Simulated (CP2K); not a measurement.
# N 1s spectrum of cyanoallene

The N K edge of one free molecule of cyanoallene (C₄H₃N), computed by linear-response time-dependent DFT in CP2K (PBE with 45 % exact exchange, aug-cc-pVDZ basis) at a relaxed geometry; the core level is corrected by the GW2X method. Each line is drawn as a Gaussian of 0.4 eV full width. The dashed line marks the ionisation threshold.

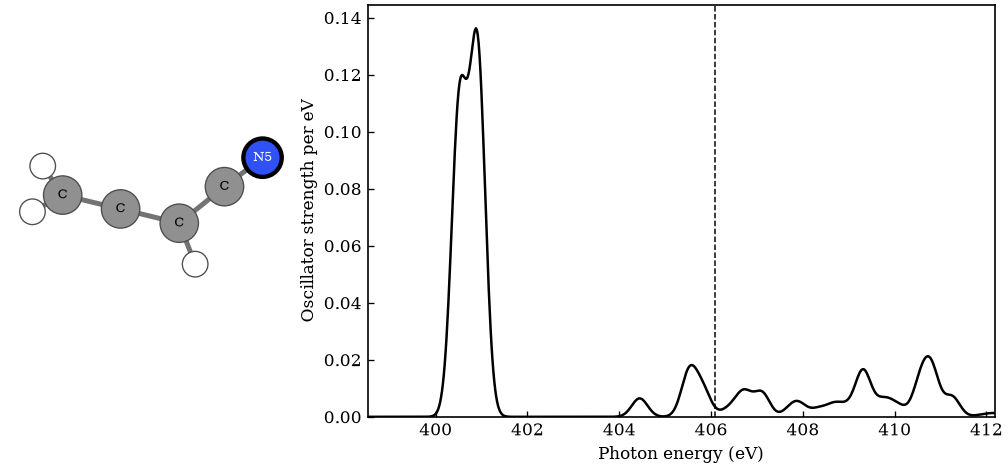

The first maximum lies at 400.6 eV, 5.5 eV below the threshold at 406.1 eV. N 1s lines computed in this way usually lie within about 1 eV of measured ones; vibrations are left out. Lines above the threshold stand for a continuum and depend on the basis set.

The run (CP2K, core-level spectrum, PBEh(45%), all-electron, C4H3N, 8 atoms, basis aug-cc-pVDZ) took 17 s on 2 threads of Arm Neoverse V1, shared host.
